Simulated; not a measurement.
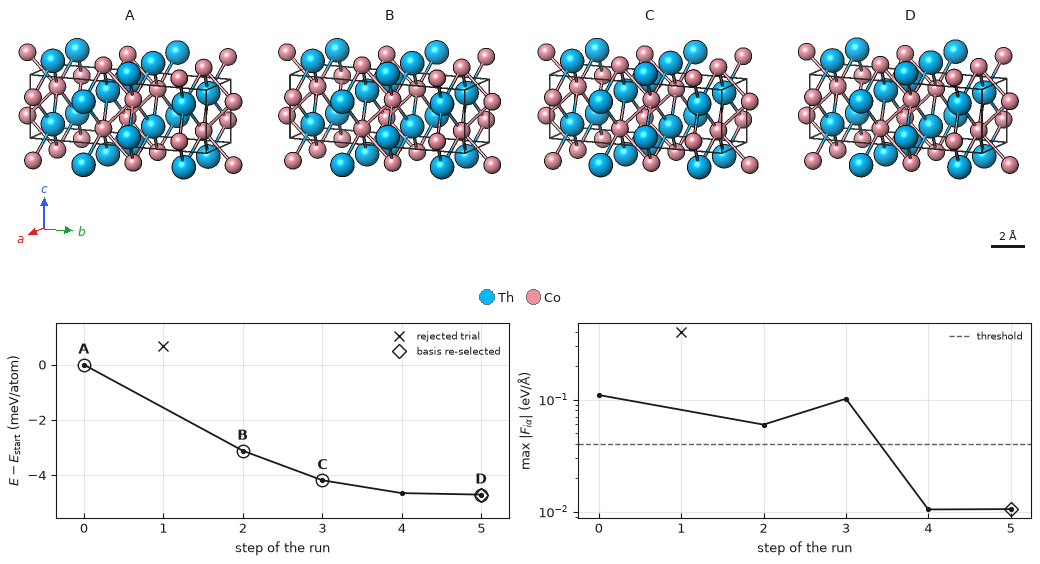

Frames of a relaxation of solid ThCo (built on the CrB type) (coarse preliminary run), marked on the history of the run. A ball-and-stick model of the conventional cell (2 times the calculation's cell), seen slightly off an axis. Lengths and directions refer to the drawn axes.

Case: volume 21.710 Å^3/atom.

Computed with DFT PBEsol, scalar-relativistic, plane waves, PAW.

The input:
```yaml
crystal:
  lattice:
    - [1.8435411618, -5.9334598061, 0.0]
    - [1.8435411618, 5.9334598061, 0.0]
    - [0.0, 0.0, 3.9693542655]
  atoms:
    - { symbol: Th, position: [0.8716457938, 0.1283542062, 0.25] }
    - { symbol: Th, position: [0.1283542062, 0.8716457938, 0.75] }
    - { symbol: Co, position: [0.5848724168, 0.4151275832, 0.25], spin: 0.05 }
    - { symbol: Co, position: [0.4151275832, 0.5848724168, 0.75], spin: 0.05 }
basis:
  ecutwfc: 420
  ecutrho_ratio: 4
kpoints:
  mp_grid: { grid: [6, 6, 6] }
hamiltonian:
  xc: pbesol
scf:
  occupations: { method: gaussian, width: 0.05 }
output:
  forces: true
  stress: true
  eigenvalues: true
  populations: true
magnetization:
  spin_polarized: true
relax:
  f_tol: 0.04
  max_steps: 40
  cell: { stress_tol: 0.4, fix: [volume] }
```

Launched with:
```bash
dft run input.yaml --threads 4 --pin off --max-ram 4096MiB --backend cpu --events-out ev --progress --plain --runs-dir out
```

**Describe the path.**

The energy falls by 4.7 meV per atom in 3 accepted moves (5 points after the start). Largest force component: 0.11 eV/Å at the start, 0.011 eV/Å at the end. The pressure goes from −7.54 to −8.90 GPa. The line search rejected the trial step at point 1 of the run, counted from 0. The SCF was repeated once at an unchanged geometry on a basis and grid sized afresh for the cell, which shifted the energy by 0.1 meV per atom at most. The largest moves relative to the cell, 0.063 Å, are those of Co3 and Co4. Co4 goes along +b. Largest moves by element: Co 0.063 Å, Th 0.028 Å. The drawn cell changes at constant volume: a 3.687 → 3.747 Å (+1.6 %), b 11.867 → 11.594 Å (−2.3 %), c 3.969 → 3.998 Å (+0.7 %). Some distances before and after: Th1–Co3 3.403 → 3.234 Å, Co3–Co4 2.828 → 2.895 Å, Th1–Co3 (another image) 3.131 → 3.175 Å, Th1–Co4 2.758 → 2.779 Å. Among the angles between lasting bonds that change: Co4–Th1–Co4 158.4° → 160.6°, Th2–Co3–Th2 158.4° → 160.6°. The space group stays Cmcm (No. 63). The program noted that the starting moments weren't kept. Energy changes below include the shifts from bases selected anew. From step 0 to 2: Co atoms move most (0.03 Å), energy −3.1 meV per atom. From step 2 to 3: Co atoms move most (0.05 Å), energy −1.1 meV per atom. From step 3 to 5: energy −0.5 meV per atom.

Run time: a run of the PBEsol fixed-volume relaxation behind this (4 atoms in its input) took 85 s on 4 threads (processor not recorded). The program was a development build.
